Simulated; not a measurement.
# What Li2TeH2O (built on the sites of a database entry of LiHO) distorts into, part 2 of 3

Which phase does Li2TeH2O (built on the sites of a database entry of LiHO) fall into along its unstable mode, and how much energy does it gain?

DFT PBEsol, scalar-relativistic, plane waves, PAW.

So far, highest frequency on the path or at a solved wavevector (cm⁻¹): step 2 (response at finite wavevector) 3565. Also lowest frequency on the path (cm⁻¹): step 2 -314.

The structure was built from a prototype and need not be the compound's stable phase.

## Step 3: The mode frozen in, largest atomic shift 0 Å

The mode followed lies at q = (-0.5, -0.5, 0) with frequency 314.1i cm⁻¹ and is 2-fold degenerate, the softest among the wavevectors solved. At small amplitude the distorted cell has space group no. 35 by a symmetry search on the positions. The undistorted cell that holds it gives the zero of energy on the same k mesh.

System of this step: Li2TeH2O (built on the sites of a database entry of LiHO). Symmetry: P4mm, No. 99, tetragonal system. The conventional cell has a = 4.245 Å, b = 4.245 Å, c = 4.281 Å, α = 90.00°, β = 90.00°, γ = 90.00°. Nearest to Li lie 2 O at 2.14 Å and 4 H at 2.25 to 2.48 Å and 2 Te at 2.81 Å. H has 1 O at 0.98 Å nearest. Nearest to H lie 1 Te at 1.69 Å. Nearest to O lie 1 H at 0.98 Å and 4 Li at 2.14 Å. Nearest to Te lie 2 H at 1.69 to 2.59 Å and 4 Li at 2.81 Å. Farther neighbours and most contacts between anions are not listed.

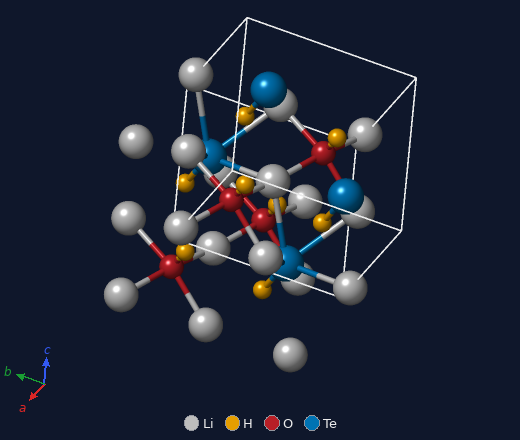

The cell of this step (lithium light grey, hydrogen orange, oxygen red, tellurium blue). Bonds to atoms that aren't drawn are left out. 2×1×1 cells are drawn. Some periodic images of atoms are drawn too.

The input, input.yaml:

```yaml
crystal:
  lattice:
    - [0.0, 0.0, -4.2805578995]
    - [-4.244766006, -4.244766006, 0.0]
    - [-4.244766006, 4.244766006, 0.0]
  atoms:
    - { symbol: Li, position: [0.8535469649, 0.0, 0.0] }
    - { symbol: Li, position: [0.8535469649, 0.5, 0.5] }
    - { symbol: Li, position: [0.8535469649, 0.0, 0.5] }
    - { symbol: Li, position: [0.8535469649, 0.5, 0.0] }
    - { symbol: H, position: [0.5521208443, 0.75, 0.25] }
    - { symbol: H, position: [0.5521208443, 0.25, 0.75] }
    - { symbol: H, position: [0.676827517, 0.25, 0.25] }
    - { symbol: H, position: [0.676827517, 0.75, 0.75] }
    - { symbol: O, position: [0.7814136015, 0.75, 0.25] }
    - { symbol: O, position: [0.7814136015, 0.25, 0.75] }
    - { symbol: Te, position: [0.2825441074, 0.25, 0.25] }
    - { symbol: Te, position: [0.2825441074, 0.75, 0.75] }
kpoints:
  mp_grid: { grid: [8, 6, 6] }
hamiltonian:
  xc: pbesol
scf:
  occupations: { method: gaussian, width: 0.01 }
output:
  forces: true
  stress: true
  eigenvalues: true
```

Run with:

```console
dft run input.yaml --threads 8 --pin off --max-ram 14336MiB --backend cpu --events-out ev --progress --plain --runs-dir out
```

Numbers of over 12 decimals in the logs are rounded to 6 here.

What it wrote:

```text
[...]
Crystal: 12 atoms, lattice volume = 154.255 Å³
Basis set: ecut = 420 eV, 3019 PW (Γ), exchange–correlation on 60×90×90 points (8 copies of the dense FFT grid, shifted against one another)
Bands: 42, of which v1, the nominal top of the filled ones, is band 30 counted from 1 (29 counted from 0)
Symmetry: 16 space group operations
[...]
k-point 0: bands = [... 26 lower, 3.6117, 3.6117, 4.3705, 4.3705, 4.8060, 4.9853, 7.7806, 8.1825, ... 5 higher]
  k-point 1: bands = [... 26 lower, 3.3867, 3.6339, 4.0065, 4.2737, 4.8785, 5.0094, 8.1078, 8.5836, ... 5 higher]
  k-point 2: bands = [... 26 lower, 2.9527, 3.2738, 3.7081, 4.0591, 4.9845, 5.0420, 8.8971, 9.3519, ... 5 higher]
  k-point 49: bands = [... 26 lower, 2.6935, 2.6935, 4.6210, 4.6210, 8.0029, 8.0029, 9.2532, 9.2532, ... 5 higher]
[key lines of the parts left out:]
SCF converged after 8 iterations
Free energy (F): -15804.331816 eV
Fermi energy:    4.713657 eV
P = ⅓ Tr σ = 0.0001 GPa (0.001 kbar)
```

Elapsed: 1.4 s, on 8 threads of AMD EPYC 9R45, shared host; peak memory 0.76 GiB.

Numbers from this step:

```
pressure                         : 6.17e-5 GPa
gap on the k-mesh                : 0.1850 eV
energy from the undistorted cell : 0 meV/atom
```

The run ends at a pressure of 0.00 GPa, with forces up to 6.3e-4 eV/Å.

## Step 4: The mode frozen in, largest atomic shift 0.22 Å

The atoms are moved along the unstable eigenvector, the largest shift by 0.22 Å, with the cell fixed.

The input, input.yaml:

```yaml
crystal:
  lattice:
    - [0.0, 0.0, -4.2805578995]
    - [-4.244766006, -4.244766006, 0.0]
    - [-4.244766006, 4.244766006, 0.0]
  atoms:
    - { symbol: Li, position: [0.8467819871, 0.0, 0.0] }
    - { symbol: Li, position: [0.8603119427, 0.5, 0.5] }
    - { symbol: Li, position: [0.8535469649, 0.0, 0.5] }
    - { symbol: Li, position: [0.8535469649, 0.5, 0.0] }
    - { symbol: H, position: [0.5521208443, 0.7522606941, 0.2477393059] }
    - { symbol: H, position: [0.5521208443, 0.2477393059, 0.7522606941] }
    - { symbol: H, position: [0.676827517, 0.2759142671, 0.2759142671] }
    - { symbol: H, position: [0.676827517, 0.7240857329, 0.7240857329] }
    - { symbol: O, position: [0.7814136015, 0.7517339475, 0.2482660525] }
    - { symbol: O, position: [0.7814136015, 0.2482660525, 0.7517339475] }
    - { symbol: Te, position: [0.2825441074, 0.2495668112, 0.2495668112] }
    - { symbol: Te, position: [0.2825441074, 0.7504331888, 0.7504331888] }
kpoints:
  mp_grid: { grid: [8, 6, 6] }
hamiltonian:
  xc: pbesol
scf:
  occupations: { method: gaussian, width: 0.01 }
output:
  forces: true
  stress: true
  eigenvalues: true
```

What it wrote:

```text
[...]
Crystal: 12 atoms, lattice volume = 154.255 Å³
Basis set: ecut = 420 eV, 3019 PW (Γ), exchange–correlation on 60×90×90 points (8 copies of the dense FFT grid, shifted against one another)
Bands: 42, of which v1, the nominal top of the filled ones, is band 30 counted from 1 (29 counted from 0)
Symmetry: 4 space group operations
[...]
k-points: 65 of 288 (time reversal used)
[...]
k-point 0: bands = [... 26 lower, 3.6027, 3.6135, 4.3063, 4.3769, 4.9024, 5.0147, 7.7679, 8.1789, ... 5 higher]
  k-point 1: bands = [... 26 lower, 3.3856, 3.6300, 3.9971, 4.2551, 4.9433, 5.0417, 8.0952, 8.5825, ... 5 higher]
  k-point 2: bands = [... 26 lower, 2.9599, 3.2829, 3.7046, 4.0492, 5.0202, 5.0830, 8.8846, 9.3544, ... 5 higher]
  k-point 64: bands = [... 26 lower, 2.6908, 2.6968, 4.5903, 4.6251, 7.7821, 8.0216, 8.7677, 9.2872, ... 5 higher]
[key lines of the parts left out:]
SCF converged after 8 iterations
Free energy (F): -15804.346062 eV
Fermi energy:    4.763723 eV
P = ⅓ Tr σ = -0.1644 GPa (-1.644 kbar)
```

Elapsed: 1.7 s, on 8 threads; peak memory 0.81 GiB.

Numbers from this step:

```
pressure                         : -0.1644 GPa
gap on the k-mesh                : 0.2773 eV
energy from the undistorted cell : -1.187 meV/atom
```

The energy, extrapolated to zero smearing, is -1.19 meV/atom against the undistorted cell.

The run ends at a pressure of -0.16 GPa, with forces up to 0.20 eV/Å.

## Step 5: Energy along the mode, all amplitudes (two of the runs are shown above)

An imaginary frequency means negative curvature, so the energy should fall and then rise again as anharmonic terms take over.

Numbers from this step:

```yaml
depth_at_the_lowest_point_sampled: 1.187 meV/atom
largest_atomic_shift_at_that_point: 0.22 Å
```

The energy from the parent by largest atomic shift:

```
largest atomic shift (Å)  energy from the parent (meV/atom)
                   0.000                                  0
                   0.040                             -0.059
                   0.080                             -0.228
                   0.140                             -0.629
                   0.220                              -1.19
                   0.320                              -1.16
                   0.450                               2.17
                   0.600                               14.6
```

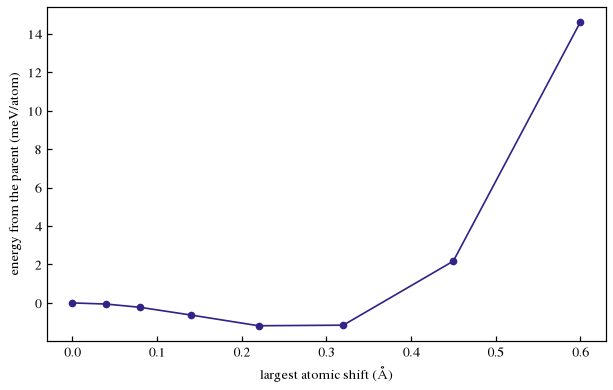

Energy from the parent against largest atomic shift.

Displacement at unit largest shift by atom:

```
atom  x (Å)  y (Å)  z (Å)  size
 Li1   0.00   0.00   0.13  0.13
 Li2   0.00   0.00  -0.13  0.13
 Li3   0.00   0.00   0.00  0.00
 Li4   0.00   0.00   0.00  0.00
  H5   0.00  -0.09   0.00  0.09
  H6   0.00   0.09   0.00  0.09
  H7  -1.00   0.00   0.00  1.00
  H8   1.00   0.00   0.00  1.00
  O9   0.00  -0.07   0.00  0.07
 O10   0.00   0.07   0.00  0.07
Te11   0.02   0.00   0.00  0.02
Te12  -0.02   0.00   0.00  0.02
```

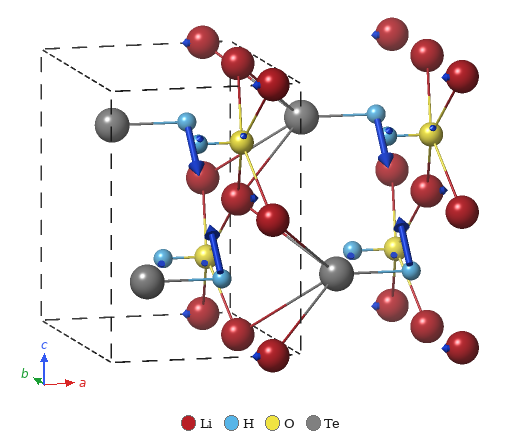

Displacement at unit largest shift as arrows, the longest 1 Å. Bonds to atoms that aren't drawn are left out. 2×1×1 cells are drawn. Some periodic images of atoms are drawn too.

The lowest of the steps tried is at 0.22 Å, 1.19 meV/atom below the parent; the bottom of the well need not coincide with a step.

(Continued in part 3 of 3.)

[Logs are printed without paths, hosts, clocks, repeated set-up lines and the standing remarks that a program may print on its own settings, such as how far it seeks lower states.]

[Hosts, paths, dates, database ids (printed as entryN), source tags and the programs' standing remarks are cut or masked in the printed files.]
